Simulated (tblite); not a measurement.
**Geometry relaxation of C6H9FN2Si (part 1 of 4)**

System: C6H9FN2Si.
Method: GFN2-xTB geometry optimisation, gas phase (tblite 0.8.0).

It belongs to a series of runs on one base structure; here: H on C replaced by N-pyrrolyl.

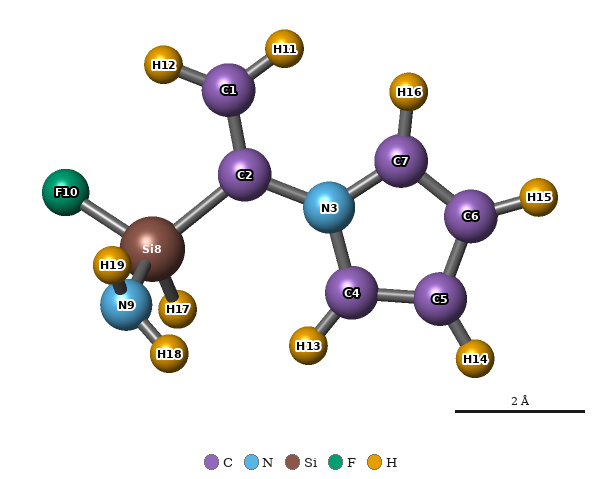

*The input geometry (ball-and-stick view, seen on its broad side; atoms are numbered from 1 in the order of the input).*

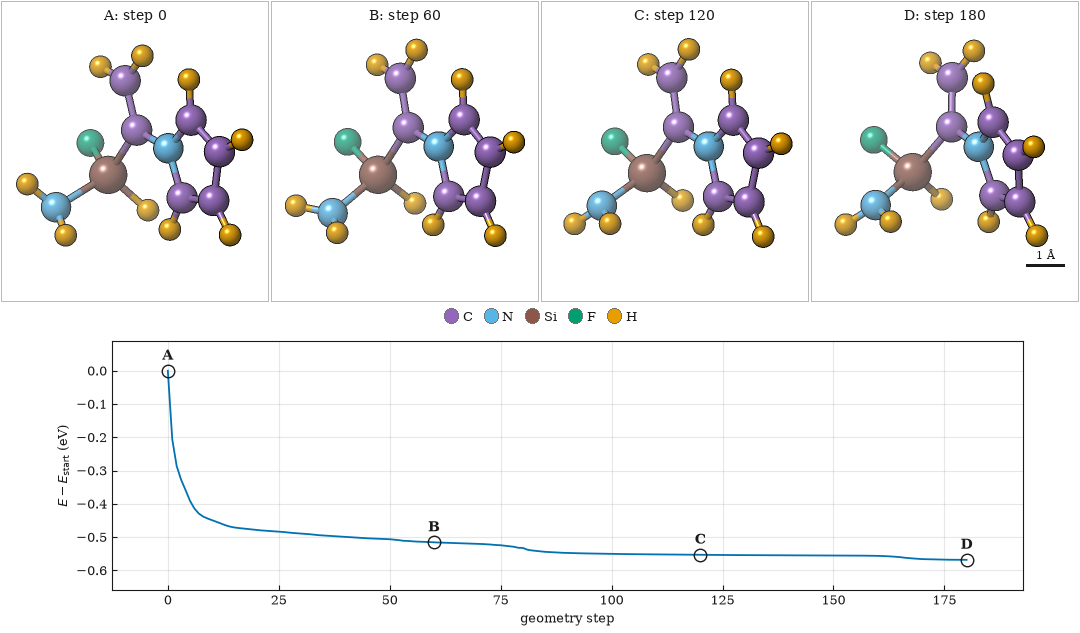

*Frames of the relaxation (ball-and-stick view, seen at a tilt) above the curves, on which the letters mark them (steps are counted from 0).*

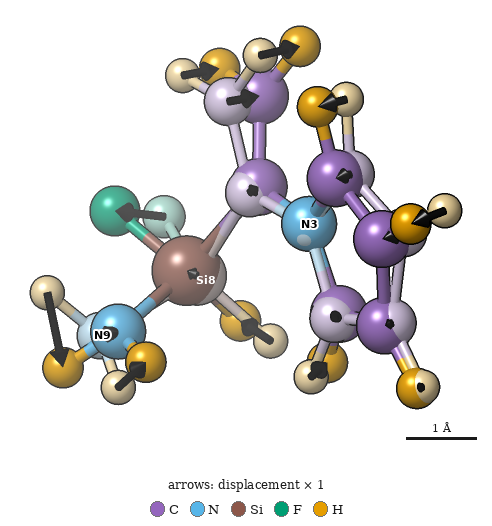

*Start (faint) and end (solid) with the displacements as black arrows, at true length (ball-and-stick view, seen at a tilt). The two geometries are laid on each other by the best rigid fit.*

After 180 geometry steps the energy has fallen by 0.568 eV. The largest force component goes from 1.9 to 0.007 eV/Å. H19 moves most after the best rigid fit: 1.12 Å. By element the largest moves are H 1.12 Å, F 0.91 Å, N 0.57 Å, C 0.53 Å, Si 0.18 Å. Among the contacts that change: Si8–F10 1.694 → 1.611 Å, Si8–N9 1.763 → 1.711 Å, C2–Si8 1.857 → 1.892 Å, N9–H18 1.040 → 1.006 Å. Among the angles that change: N9–Si8–H17 110.5° → 119.5°, N3–C7–H16 129.6° → 121.5°, C2–Si8–H17 106.1° → 113.8°. (Atoms are counted from 1 in the order of the input.)

The input and output of the run follow.

Input file
```
{"job": {"kind": "relax", "xc": "GFN2-xTB", "basis": "xTB"}, "charge": 0, "multiplicity": 1}
C      0.655200    -2.103400     0.428100
C      0.484600    -0.873000    -0.097700
N     -0.694400    -0.131800     0.119400
C     -0.959200     1.129900    -0.376400
C     -2.213500     1.511200     0.046100
C     -2.717700     0.455200     0.785000
C     -1.760600    -0.547900     0.819100
Si     1.866200    -0.131200    -1.093200
N      2.823900     1.024900    -0.169500
F      2.869400    -1.373300    -1.660700
H     -0.177300    -2.498800     1.009000
H      1.566000    -2.672700     0.267700
H     -0.294000     1.730400    -0.969100
H     -2.670000     2.457700    -0.202100
H     -3.698100     0.415200     1.279800
H     -1.916700    -1.483700     1.359400
H      1.236300     0.523700    -2.232100
H      2.348300     1.937200    -0.019700
H      3.241700     0.639700     0.699400
```

The first line tells a small driver script what to run in tblite; the rest is the geometry in Å.

Command:
```bash
OMP_NUM_THREADS=1 python <driver script> task.json out
```

The program's output
```
step      E/eV     max force
  0    -810.13297    2.099
  1    -810.33930    1.277
  2    -810.41992    0.601
  3    -810.46073    0.926
  4    -810.49182    0.644
  5    -810.52408    0.529
  6    -810.54719    0.409
  7    -810.56236    0.294
  8    -810.57151    0.197
  9    -810.57733    0.195
 10    -810.58216    0.174
 11    -810.58720    0.172
 12    -810.59239    0.205
 13    -810.59739    0.198
 14    -810.60137    0.121
 15    -810.60399    0.103
 16    -810.60576    0.088
 17    -810.60718    0.084
 18    -810.60864    0.082
 19    -810.61019    0.094
 20    -810.61161    0.103
 21    -810.61275    0.100
 22    -810.61372    0.082
 23    -810.61460    0.065
 24    -810.61545    0.078
 25    -810.61637    0.083
 26    -810.61754    0.090
 27    -810.61895    0.092
 28    -810.62029    0.073
 29    -810.62126    0.075
 30    -810.62202    0.080
 31    -810.62295    0.101
 32    -810.62430    0.108
 33    -810.62587    0.107
 34    -810.62714    0.081
 35    -810.62802    0.063
 36    -810.62886    0.071
 37    -810.62988    0.086
 38    -810.63099    0.081
 39    -810.63172    0.135
 40    -810.63248    0.062
 41    -810.63308    0.064
 42    -810.63446    0.080
 43    -810.63513    0.070
 44    -810.63597    0.066
 45    -810.63652    0.066
 46    -810.63710    0.056
 47    -810.63756    0.055
 48    -810.63802    0.052
 49    -810.63858    0.068
 50    -810.63931    0.112
 51    -810.64050    0.137
 52    -810.64193    0.111
 53    -810.64393    0.080
 54    -810.64447    0.075
 55    -810.64559    0.077
 56    -810.64638    0.048
 57    -810.64674    0.084
 58    -810.64733    0.076
 59    -810.64806    0.080
 60    -810.64879    0.062
 61    -810.64921    0.065
 62    -810.64958    0.048
 63    -810.64995    0.051
 64    -810.65055    0.075
 65    -810.65108    0.075
 66    -810.65153    0.075
 67    -810.65199    0.060
 68    -810.65247    0.101
 69    -810.65289    0.083
 70    -810.65328    0.136
 71    -810.65379    0.064
 72    -810.65458    0.063
 73    -810.65551    0.101
 74    -810.65672    0.224
 75    -810.65741    0.146
 76    -810.65897    0.093
 77    -810.66058    0.316
 78    -810.66202    0.203
 79    -810.66507    0.300
 80    -810.66546    0.723
 81    -810.67066    0.301
 82    -810.67296    0.075
 83    -810.67437    0.149
 84    -810.67546    0.140
 85    -810.67721    0.069
 86    -810.67798    0.064
 87    -810.67892    0.051
 88    -810.67950    0.052
 89    -810.68008    0.072
 90    -810.68053    0.093
 91    -810.68091    0.090
 92    -810.68125    0.064
 93    -810.68162    0.047
 94    -810.68197    0.041
 95    -810.68224    0.031
 96    -810.68240    0.030
 97    -810.68254    0.037
 98    -810.68270    0.049
 99    -810.68295    0.056
100    -810.68327    0.045
101    -810.68357    0.032
102    -810.68380    0.031
103    -810.68397    0.028
104    -810.68415    0.048
105    -810.68432    0.025
106    -810.68448    0.028
107    -810.68460    0.021
108    -810.68468    0.023
109    -810.68478    0.025
110    -810.68491    0.028
111    -810.68504    0.028
112    -810.68517    0.025
113    -810.68528    0.034
114    -810.68539    0.041
115    -810.68548    0.031
116    -810.68556    0.021
117    -810.68566    0.022
118    -810.68580    0.021
119    -810.68596    0.040
120    -810.68609    0.040
121    -810.68623    0.045
122    -810.68636    0.048
123    -810.68651    0.069
124    -810.68666    0.053
125    -810.68676    0.030
126    -810.68681    0.014
127    -810.68689    0.013
128    -810.68697    0.017
129    -810.68702    0.021
130    -810.68705    0.013
131    -810.68707    0.015
132    -810.68709    0.018
133    -810.68712    0.022
134    -810.68717    0.023
135    -810.68724    0.027
136    -810.68732    0.024
137    -810.68738    0.020
138    -810.68741    0.016
139    -810.68743    0.011
140    -810.68746    0.014
141    -810.68751    0.015
142    -810.68757    0.018
143    -810.68764    0.018
144    -810.68769    0.014
145    -810.68776    0.023
146    -810.68784    0.027
147    -810.68795    0.026
148    -810.68806    0.027
149    -810.68815    0.020
150    -810.68822    0.015
151    -810.68828    0.014
152    -810.68834    0.016
153    -810.68840    0.021
154    -810.68847    0.025
155    -810.68855    0.026
156    -810.68863    0.023
157    -810.68873    0.027
158    -810.68886    0.033
159    -810.68905    0.043
160    -810.68934    0.049
161    -810.68977    0.065
162    -810.69033    0.068
163    -810.69103    0.081
164    -810.69200    0.095
165    -810.69313    0.120
166    -810.69486    0.096
167    -810.69615    0.127
168    -810.69717    0.122
169    -810.69812    0.120
170    -810.69907    0.111
171    -810.69943    0.109
172    -810.70000    0.068
173    -810.70045    0.051
174    -810.70065    0.035
175    -810.70082    0.021
176    -810.70093    0.021
177    -810.70103    0.019
178    -810.70113    0.020
179    -810.70120    0.018
180    -810.70124    0.009
```

Trajectory as extended XYZ (Å, eV, eV/Å), 43 of the 181 frames kept, from step=0 to step=180
```
19
Properties=species:S:1:pos:R:3:forces:R:3 step=0 energy=-810.13297
C     0.6552   -2.1034    0.4281   -0.7250   0.6800  -0.0020
C     0.4846   -0.8730   -0.0977   -0.1560  -0.9240   0.5570
N    -0.6944   -0.1318    0.1194    1.1400   0.1240  -0.7170
C    -0.9592    1.1299   -0.3764   -0.2910  -0.0590   0.3230
C    -2.2135    1.5112    0.0461    0.7950   0.4970  -0.7230
C    -2.7177    0.4552    0.7850   -0.8170  -1.0290   0.9750
C    -1.7606   -0.5479    0.8191   -1.9130   0.2720   0.8200
Si    1.8662   -0.1312   -1.0932    1.5090   0.2000  -0.6450
N     2.8239    1.0249   -0.1695   -0.6250  -0.3670   0.1620
F     2.8694   -1.3733   -1.6607   -1.0860   1.4380   0.7680
H    -0.1773   -2.4988    1.0090    0.6580  -0.3790  -0.1000
H     1.5660   -2.6727    0.2677   -0.5310   0.2070   0.1160
H    -0.2940    1.7304   -0.9691    0.1310  -0.3670   0.1230
H    -2.6700    2.4577   -0.2021   -0.0200  -0.2650   0.1530
H    -3.6981    0.4152    1.2798    0.7070  -0.0120  -0.3630
H    -1.9167   -1.4837    1.3594    0.5050   0.4750  -0.5040
H     1.2363    0.5237   -2.2321    0.4400  -0.0870  -0.1850
H     2.3483    1.9372   -0.0197    0.7220  -1.0940   0.0810
H     3.2417    0.6397    0.6994   -0.4440   0.6910  -0.8390
19
Properties=species:S:1:pos:R:3:forces:R:3 step=4 energy=-810.49182
C     0.6294   -2.0915    0.4336   -0.1490   0.1420  -0.0070
C     0.4867   -0.8760   -0.0968   -0.3540  -0.0980   0.1580
N    -0.6935   -0.1387    0.1158    0.1040   0.1260  -0.0910
C    -0.9550    1.1207   -0.3639   -0.0400   0.0530  -0.0080
C    -2.2013    1.5090    0.0354    0.1170   0.0820  -0.0650
C    -2.7339    0.4568    0.7978   -0.0730  -0.1650   0.1190
C    -1.7942   -0.5303    0.8297   -0.0530  -0.0570   0.0540
Si    1.8865   -0.1083   -1.1136   -0.6390   0.0070   0.0830
N     2.7979    0.9944   -0.1812    0.2140   0.1820   0.0340
F     2.8250   -1.3004   -1.6183    0.1730  -0.0550   0.0580
H    -0.1486   -2.5428    1.0193    0.0510  -0.2130   0.1060
H     1.5250   -2.6579    0.2768    0.0490  -0.0570  -0.0240
H    -0.2790    1.6999   -0.9606    0.1510  -0.2170   0.0480
H    -2.6718    2.4431   -0.1931   -0.0390   0.0530  -0.0030
H    -3.6925    0.4149    1.2752   -0.0390   0.0530  -0.0140
H    -1.8819   -1.4705    1.3336    0.1470  -0.0570  -0.0620
H     1.2783    0.5199   -2.2537    0.2040   0.1460  -0.4380
H     2.3840    1.8932   -0.0119    0.0100   0.1770  -0.0190
H     3.2292    0.6738    0.6684    0.1680  -0.1020   0.0710
19
Properties=species:S:1:pos:R:3:forces:R:3 step=9 energy=-810.57733
C     0.6029   -2.1001    0.4463    0.0390   0.0030  -0.0490
C     0.4393   -0.8869   -0.0847    0.1250   0.0490  -0.1070
N    -0.7144   -0.1314    0.1235   -0.0010  -0.1080   0.0320
C    -0.9589    1.1253   -0.3614    0.0570  -0.1110   0.0260
C    -2.2024    1.5141    0.0391   -0.0680   0.0550   0.0170
C    -2.7434    0.4567    0.8049   -0.0170   0.0770  -0.0280
C    -1.8076   -0.5310    0.8372   -0.0050   0.0000  -0.0080
Si    1.8234   -0.0818   -1.1110    0.0180   0.0710  -0.0280
N     2.7998    0.9997   -0.1905   -0.1420   0.0160  -0.0080
F     2.8170   -1.2582   -1.5721    0.0090  -0.0600   0.0720
H    -0.1309   -2.6036    1.0495   -0.0350   0.0030   0.0490
H     1.5087   -2.6498    0.2708    0.0370   0.0120  -0.0650
H    -0.2348    1.6503   -0.9530   -0.0730  -0.0130   0.0530
H    -2.6790    2.4472   -0.1896   -0.0040  -0.0020   0.0200
H    -3.7048    0.4276    1.2730   -0.0870   0.0410   0.0250
H    -1.8397   -1.4864    1.3153   -0.0880  -0.0190   0.0370
H     1.3524    0.5404   -2.3431    0.1580  -0.0640   0.0950
H     2.4099    1.9102   -0.0117    0.0670   0.0920   0.0180
H     3.2527    0.6669    0.6498    0.0090  -0.0430  -0.1480
19
Properties=species:S:1:pos:R:3:forces:R:3 step=13 energy=-810.59739
C     0.6048   -2.1077    0.4399    0.0230   0.0580  -0.0400
C     0.4383   -0.8938   -0.0942   -0.1350  -0.0040   0.0660
N    -0.7230   -0.1463    0.1303   -0.0410   0.0380  -0.0260
C    -0.9636    1.1109   -0.3527    0.0040   0.0490  -0.0100
C    -2.2050    1.5181    0.0442    0.0010  -0.0670   0.0110
C    -2.7536    0.4630    0.8072    0.0080  -0.0920   0.0530
C    -1.8224   -0.5357    0.8430   -0.0370   0.0080  -0.0020
Si    1.8185   -0.0712   -1.1148   -0.0390  -0.1240   0.0410
N     2.7687    1.0164   -0.1906    0.0370   0.0210  -0.0230
F     2.8167   -1.2619   -1.5352    0.0240  -0.0300   0.0810
H    -0.1253   -2.6085    1.0614    0.1360   0.0920  -0.1100
H     1.5162   -2.6456    0.2495   -0.0420  -0.0380  -0.0030
H    -0.2358    1.6338   -0.9397   -0.0240   0.0000   0.0090
H    -2.6818    2.4540   -0.1854    0.0820  -0.0850   0.0290
H    -3.7211    0.4445    1.2734    0.0580   0.0100  -0.0250
H    -1.8561   -1.4944    1.3209   -0.1240   0.0740   0.0040
H     1.4132    0.5379   -2.3619   -0.0010   0.0240  -0.0870
H     2.4344    1.9470   -0.0077    0.0320  -0.0130   0.0440
H     3.2670    0.6489    0.6050    0.0390   0.0780  -0.0120
19
Properties=species:S:1:pos:R:3:forces:R:3 step=17 energy=-810.60718
C     0.6117   -2.1038    0.4295   -0.0040   0.0160  -0.0120
C     0.4261   -0.8918   -0.0976    0.0640   0.0090  -0.0530
N    -0.7341   -0.1514    0.1319    0.0090  -0.0230   0.0100
C    -0.9675    1.1071   -0.3478   -0.0010  -0.0210  -0.0020
C    -2.2069    1.5109    0.0496   -0.0070   0.0350   0.0040
C    -2.7594    0.4603    0.8127    0.0150   0.0160  -0.0250
C    -1.8334   -0.5397    0.8453   -0.0170   0.0140  -0.0100
Si    1.8119   -0.0755   -1.1142    0.0130   0.0690  -0.0300
N     2.7570    1.0245   -0.1962    0.0580  -0.0180  -0.0140
F     2.8204   -1.2705   -1.5002   -0.0010  -0.0070   0.0780
H    -0.1079   -2.6002    1.0554   -0.0450  -0.0330   0.0320
H     1.5162   -2.6490    0.2350    0.0180   0.0090  -0.0410
H    -0.2388    1.6281   -0.9335    0.0040   0.0070  -0.0120
H    -2.6723    2.4475   -0.1785   -0.0280   0.0590   0.0050
H    -3.7253    0.4536    1.2730   -0.0570  -0.0250   0.0470
H    -1.8866   -1.4918    1.3271   -0.0310  -0.0630   0.0230
H     1.4458    0.5353   -2.3784   -0.0170  -0.0410   0.0010
H     2.4510    1.9618    0.0005   -0.0380  -0.0480  -0.0200
H     3.2824    0.6539    0.5790    0.0640   0.0450   0.0180
19
Properties=species:S:1:pos:R:3:forces:R:3 step=21 energy=-810.61275
C     0.6152   -2.1011    0.4213   -0.0210  -0.0140  -0.0120
C     0.4251   -0.8895   -0.1069   -0.0330  -0.0210   0.0460
N    -0.7401   -0.1566    0.1332   -0.0130   0.0050  -0.0170
C    -0.9717    1.1039   -0.3461   -0.0220  -0.0060   0.0260
C    -2.2096    1.5135    0.0540   -0.0070  -0.0050   0.0090
C    -2.7659    0.4610    0.8143    0.0140  -0.0050   0.0050
C    -1.8433   -0.5447    0.8462   -0.0040   0.0330  -0.0170
Si    1.8145   -0.0678   -1.1175    0.0240  -0.0420   0.0580
N     2.7687    1.0268   -0.2030    0.0320   0.0350  -0.0060
F     2.8227   -1.2769   -1.4573    0.0190  -0.0070   0.0140
H    -0.1026   -2.5982    1.0533    0.0110   0.0140  -0.0300
H     1.5177   -2.6483    0.2165   -0.0180   0.0300  -0.0100
H    -0.2406    1.6256   -0.9325   -0.0430  -0.0380   0.0320
H    -2.6706    2.4550   -0.1719   -0.0060  -0.0050   0.0190
H    -3.7326    0.4524    1.2806    0.0380  -0.0040  -0.0160
H    -1.9138   -1.4983    1.3323    0.0440   0.0570  -0.0690
H     1.4578    0.5246   -2.3929   -0.0070  -0.0320   0.0090
H     2.4497    1.9574    0.0005   -0.0440   0.0180  -0.0150
H     3.3099    0.6703    0.5684    0.0370  -0.0140  -0.0250
```

Cost: the GFN2-xTB geometry optimisation behind this (19 atoms in its input) took 1.4 s of wall time on one thread of Arm Neoverse V2, with a peak memory of 0.18 GiB. The host was shared with other jobs.
